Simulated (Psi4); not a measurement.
# CH$_{3}$F$_{2}$NSi: interaction calculation (part 1 of 2)

System: CH$_{3}$F$_{2}$NSi.
Method: SAPT2/jun-cc-pVDZ, RHF (Psi4 1.11).

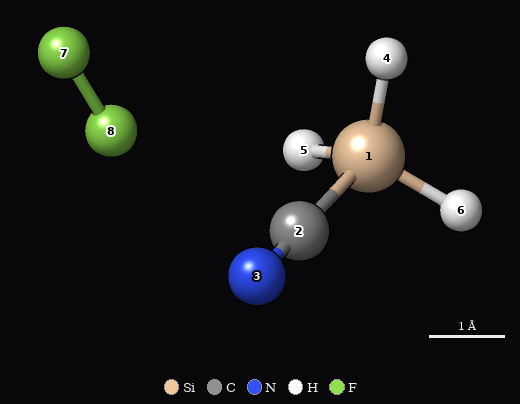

*The input geometry (ball-and-stick view, seen at a tilt; atoms are numbered from 1 in the order of the input).*

### Input file (ch3f2nsi.py)
```python
import psi4

psi4.set_memory(1600000000)
psi4.set_num_threads(1)
psi4.core.set_output_file('psi4.out', False)

m = psi4.geometry("""
0 1
Si    -0.005910     0.005310    -0.607820
C      0.007280    -0.009780     1.257730
N      0.023780    -0.021100     2.402800
H      1.395010     0.016460    -1.024950
H     -0.715770     1.218710    -1.003950
H     -0.704390    -1.209600    -1.023800
--
0 1
F      1.796140     3.500510     1.604010
F      0.606510     2.834410     1.421290
symmetry c1
no_reorient
no_com
""")

psi4.set_options({
    'basis': 'jun-cc-pVDZ',
    'reference': 'rhf',
    'scf_type': 'df',
    'freeze_core': 'true',
})

result, w = psi4.energy('sapt2', molecule=m, return_wfn=True)
print(f'sapt2 energy: {result:.10f} Eh')
```

Hardware: 1 thread of AMD EPYC (Zen 3), 24 GiB of memory available, shared host.

Run as:
```bash
python ch3f2nsi.py
```

### Output
```
=> Loading Basis Set <=

    Name: JUN-CC-PVDZ
    Role: ORBITAL
    Keyword: BASIS

   => Loading Basis Set <=

    Name: JUN-CC-PVDZ
    Role: ORBITAL
    Keyword: BASIS

  //>>>>>>>>>>>>>>>>>>>>>>>>>>>>>>>>>>>//
  //              Dimer HF             //
  //<<<<<<<<<<<<<<<<<<<<<<<<<<<<<<<<<<<//

   => Loading Basis Set <=

    Name: JUN-CC-PVDZ
    Role: ORBITAL
    Keyword: BASIS

         ---------------------------------------------------------
                                   SCF
                              RHF Reference
                        1 Threads,   1525 MiB Core
         ---------------------------------------------------------

  ==> Geometry <==

    Molecular point group: c1
    Full point group: C1

    Geometry (in Angstrom), charge = 0, multiplicity = 1:

       Center              X                  Y                   Z               Mass
    ------------   -----------------  -----------------  -----------------  -----------------
         SI          -0.005910000000     0.005310000000    -0.607820000000    27.976926534650
         C            0.007280000000    -0.009780000000     1.257730000000    12.000000000000
         N            0.023780000000    -0.021100000000     2.402800000000    14.003074004430
         H            1.395010000000     0.016460000000    -1.024950000000     1.007825032230
         H           -0.715770000000     1.218710000000    -1.003950000000     1.007825032230
         H           -0.704390000000    -1.209600000000    -1.023800000000     1.007825032230
         F            1.796140000000     3.500510000000     1.604010000000    18.998403162730
         F            0.606510000000     2.834410000000     1.421290000000    18.998403162730

  Running in c1 symmetry.

  Rotational constants: A =      0.16373  B =      0.02971  C =      0.02593 [cm^-1]
  Rotational constants: A =   4908.60949  B =    890.73930  C =    777.34941 [MHz]
  Nuclear repulsion =  190.565710752428942

  Charge       = 0
  Multiplicity = 1
  Electrons    = 48
  Nalpha       = 24
  Nbeta        = 24

  ==> Algorithm <==

  SCF Algorithm Type is DF.
  DIIS enabled.
  MOM disabled.
  Fractional occupation disabled.
  Guess Type is SAD.
  Energy threshold   = 1.00e-08
  Density threshold  = 1.00e-08
  Integral threshold = 1.00e-12

  ==> Primary Basis <==

  Basis Set: JUN-CC-PVDZ
    Blend: JUN-CC-PVDZ
    Number of shells: 51
    Number of basis functions: 109
    Number of Cartesian functions: 114
    Spherical Harmonics?: true
    Max angular momentum: 2

   => Loading Basis Set <=

    Name: (JUN-CC-PVDZ AUX)
    Role: JKFIT
    Keyword: DF_BASIS_SCF

  ==> Integral Setup <==

  DFHelper Memory: AOs need 0.048 GiB; user supplied 1.118 GiB.
  SCF_SUBTYPE=INCORE selected. In-core MEM_DF algorithm will be used.
  Using in-core AOs.

  ==> MemDFJK: Density-Fitted J/K Matrices <==

    J tasked:                   Yes
    K tasked:                   Yes
    wK tasked:                   No
    Memory [MiB]:              1144
    Algorithm:                 Core
    Schwarz Cutoff:           1E-12
    Mask sparsity (%):       2.4577
    Fitting Condition:        1E-10

   => Auxiliary Basis Set <=

  Basis Set: (JUN-CC-PVDZ AUX)
    Blend: JUN-CC-PVDZ-JKFIT
    Number of shells: 174
    Number of basis functions: 506
    Number of Cartesian functions: 579
    Spherical Harmonics?: true
    Max angular momentum: 3

  Minimum eigenvalue in the overlap matrix is 7.6112211332E-04.
  Reciprocal condition number of the overlap matrix is 1.1583177621E-04.
    Using symmetric orthogonalization.

  ==> Pre-Iterations <==

  SCF Guess: Superposition of Atomic Densities via on-the-fly atomic UHF (no occupation information).

   -------------------------
    Irrep   Nso     Nmo
   -------------------------
     A        109     109
   -------------------------
    Total     109     109
   -------------------------

  ==> Iterations <==

                           Total Energy        Delta E     RMS |[F,P]|

   @DF-RHF iter SAD:  -580.09541503446496   -5.80095e+02   0.00000e+00
   @DF-RHF iter   1:  -581.58202634114480   -1.48661e+00   3.99091e-03 ADIIS/DIIS
   @DF-RHF iter   2:  -581.65462805013885   -7.26017e-02   2.63822e-03 ADIIS/DIIS
   @DF-RHF iter   3:  -581.68852422783038   -3.38962e-02   6.39652e-04 ADIIS/DIIS
   @DF-RHF iter   4:  -581.69145607102666   -2.93184e-03   1.85084e-04 ADIIS/DIIS
   @DF-RHF iter   5:  -581.69178652528478   -3.30454e-04   3.27703e-05 DIIS
   @DF-RHF iter   6:  -581.69179871315669   -1.21879e-05   1.07702e-05 DIIS
   @DF-RHF iter   7:  -581.69179961569307   -9.02536e-07   5.41540e-06 DIIS
   @DF-RHF iter   8:  -581.69179976600537   -1.50312e-07   1.24469e-06 DIIS
   @DF-RHF iter   9:  -581.69179978257614   -1.65708e-08   4.14024e-07 DIIS
   @DF-RHF iter  10:  -581.69179978539069   -2.81455e-09   1.67998e-07 DIIS
   @DF-RHF iter  11:  -581.69179978632565   -9.34961e-10   8.36181e-08 DIIS
   @DF-RHF iter  12:  -581.69179978662396   -2.98314e-10   2.20381e-08 DIIS
   @DF-RHF iter  13:  -581.69179978663954   -1.55751e-11   7.73712e-09 DIIS
  Energy and wave function converged.

  ==> Post-Iterations <==

    Orbital Energies [Eh]
    ---------------------

    Doubly Occupied:

       1A    -68.832837     2A    -26.443416     3A    -26.443089
       4A    -15.592323     5A    -11.264389     6A     -6.181845
       7A     -4.288522     8A     -4.287604     9A     -4.287580
      10A     -1.799275    11A     -1.500658    12A     -1.230826
      13A     -0.826565    14A     -0.824704    15A     -0.816289
      16A     -0.770810    17A     -0.667020    18A     -0.666198
      19A     -0.633231    20A     -0.547560    21A     -0.539550
      22A     -0.538871    23A     -0.474219    24A     -0.473855

    Virtual:

      25A      0.043050    26A      0.055680    27A      0.057276
      28A      0.064298    29A      0.081570    30A      0.110160
      31A      0.116720    32A      0.120623    33A      0.140867
      34A      0.151918    35A      0.162537    36A      0.203586
      37A      0.207802    38A      0.218117    39A      0.225575
      40A      0.246788    41A      0.254362    42A      0.259296
      43A      0.284466    44A      0.287981    45A      0.321275
      46A      0.325414    47A      0.354069    48A      0.356023
      49A      0.388871    50A      0.416443    51A      0.469186
      52A      0.491710    53A      0.507299    54A      0.551399
      55A      0.591978    56A      0.599366    57A      0.615187
      58A      0.632573    59A      0.652758    60A      0.793210
      61A      0.869247    62A      0.895535    63A      0.936655
      64A      0.972585    65A      1.113814    66A      1.132255
      67A      1.136736    68A      1.212932    69A      1.214204
      70A      1.224039    71A      1.373357    72A      1.401058
      73A      1.439632    74A      1.446889    75A      1.508709
      76A      1.510766    77A      1.560055    78A      1.572000
      79A      1.666494    80A      1.703223    81A      1.713564
      82A      1.741719    83A      1.772341    84A      1.785192
      85A      1.875305    86A      1.943499    87A      1.947905
      88A      1.987690    89A      2.153768    90A      2.186051
      91A      2.187075    92A      2.293028    93A      2.297238
      94A      2.390679    95A      2.719119    96A      2.798104
      97A      2.801877    98A      2.916544    99A      3.390383
     100A      3.490310   101A      3.630276   102A      3.639425
     103A      3.857719   104A      3.859284   105A      3.922887
     106A      3.924368   107A      4.202925   108A      4.203548
     109A      5.121100

    Final Occupation by Irrep:
              A
    DOCC [    24 ]
    NA   [    24 ]
    NB   [    24 ]

  @DF-RHF Final Energy:  -581.69179978663954

   => Energetics <=

    Nuclear Repulsion Energy =            190.5657107524289415
    One-Electron Energy =               -1184.6525479200208792
    Two-Electron Energy =                 412.3950373809523740
    Total Energy =                       -581.6917997866396490

Computation Completed

Properties will be evaluated at   0.000000,   0.000000,   0.000000 [a0]

Properties computed using the SCF density matrix

 Multipole Moments:

 ------------------------------------------------------------------------------------
     Multipole            Electronic (a.u.)      Nuclear  (a.u.)        Total (a.u.)
 ------------------------------------------------------------------------------------

 L = 1.  Multiply by 2.5417464519 to convert [e a0] to [Debye]
 Dipole X            :        -41.0634890           41.0563788           -0.0071102
 Dipole Y            :       -107.5072884          107.5401753            0.0328869
 Dipole Z            :        -77.1892921           75.6485714           -1.5407207
 Magnitude           :                                                    1.5410880

 ------------------------------------------------------------------------------------

	total time  =          2 seconds =       0.03 minutes

  //>>>>>>>>>>>>>>>>>>>>>>>>>>>>>>>>>>>//
  //            Monomer A HF           //
  //<<<<<<<<<<<<<<<<<<<<<<<<<<<<<<<<<<<//

  ==> Geometry <==

    Molecular point group: c1
    Full point group: C1

    Geometry (in Angstrom), charge = 0, multiplicity = 1:

       Center              X                  Y                   Z               Mass
    ------------   -----------------  -----------------  -----------------  -----------------
         SI          -0.005910000000     0.005310000000    -0.607820000000    27.976926534650
         C            0.007280000000    -0.009780000000     1.257730000000    12.000000000000
         N            0.023780000000    -0.021100000000     2.402800000000    14.003074004430
         H            1.395010000000     0.016460000000    -1.024950000000     1.007825032230
         H           -0.715770000000     1.218710000000    -1.003950000000     1.007825032230
         H           -0.704390000000    -1.209600000000    -1.023800000000     1.007825032230
      Gh(F)           1.796140000000     3.500510000000     1.604010000000    18.998403162730
      Gh(F)           0.606510000000     2.834410000000     1.421290000000    18.998403162730

  Running in c1 symmetry.

  Rotational constants: A =      0.16373  B =      0.02971  C =      0.02593 [cm^-1]
  Rotational constants: A =   4908.60949  B =    890.73930  C =    777.34941 [MHz]
  Nuclear repulsion =   82.887837989854148

  Charge       = 0
  Multiplicity = 1
  Electrons    = 30
  Nalpha       = 15
  Nbeta        = 15

  ==> Iterations <==

                           Total Energy        Delta E     RMS |[F,P]|

   @DF-RHF iter SAD:  -381.90698021079879   -3.81907e+02   0.00000e+00
   @DF-RHF iter   1:  -382.91529447064840   -1.00831e+00   3.13255e-03 ADIIS/DIIS
   @DF-RHF iter   2:  -382.96387720359746   -4.85827e-02   2.51513e-03 ADIIS/DIIS
   @DF-RHF iter   3:  -382.99676286946607   -3.28857e-02   3.83146e-04 ADIIS/DIIS
   @DF-RHF iter   4:  -382.99857721014166   -1.81434e-03   1.36843e-04 ADIIS/DIIS
   @DF-RHF iter   5:  -382.99877782214770   -2.00612e-04   2.14453e-05 DIIS
   @DF-RHF iter   6:  -382.99878483073849   -7.00859e-06   5.38334e-06 DIIS
   @DF-RHF iter   7:  -382.99878515742785   -3.26689e-07   1.46725e-06 DIIS
   @DF-RHF iter   8:  -382.99878517806502   -2.06372e-08   1.55891e-07 DIIS
   @DF-RHF iter   9:  -382.99878517843996   -3.74939e-10   2.46655e-08 DIIS
   @DF-RHF iter  10:  -382.99878517844729   -7.33280e-12   6.81832e-09 DIIS
  Energy and wave function converged.

  ==> Post-Iterations <==

    Final Occupation by Irrep:
              A
    DOCC [    15 ]
    NA   [    15 ]
    NB   [    15 ]

  @DF-RHF Final Energy:  -382.99878517844729

   => Energetics <=
```

Run time: the Psi4 run behind this (8 atoms in its input) took 11 s of wall time on one thread of AMD EPYC 7B13 (Zen 3). The machine was shared, so the time is rough.
